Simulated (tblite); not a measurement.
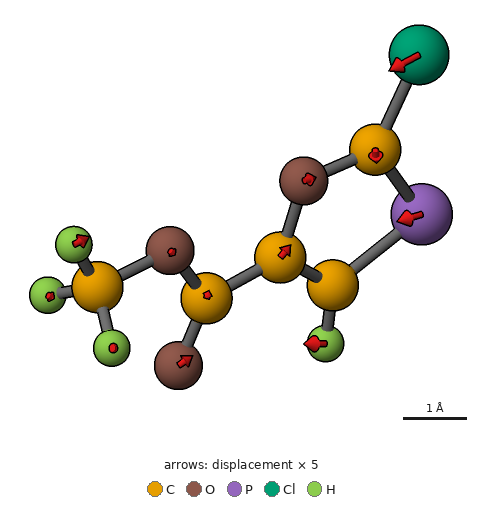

A relaxation of C5H4ClO3P. The starting structure is drawn; red arrows show the displacements, magnified 5 times. The two geometries are superimposed by the best rigid fit.

The picture is a ball-and-stick view, seen at a tilt.

Level of theory: GFN2-xTB geometry optimisation, gas phase (tblite 0.8.0). 

Describe the change and its energy.

After 21 geometry steps the energy has fallen by 12.5 kcal/mol. The Cl atom moves most after the best rigid fit: 0.12 Å. Largest moves by element: Cl 0.12 Å, P 0.10 Å, H 0.09 Å, C 0.06 Å, O 0.06 Å. Near-neighbour distances that change, for instance: C–P 1.845 → 1.729 Å, C–P 1.852 → 1.758 Å, C–O 1.378 → 1.333 Å, C–C 1.438 → 1.473 Å. Bond angles that change, for instance: Cl–C–O 122.3° → 115.4°, P–C–Cl 121.1° → 127.7°, P–C–H 119.6° → 125.8°.

Timing: the GFN2-xTB geometry optimisation behind this (14 atoms in its input) took 0.23 s of wall time on one thread of AMD EPYC 7B13, with a peak memory of 0.18 GiB. The host was shared, so the time is rough.
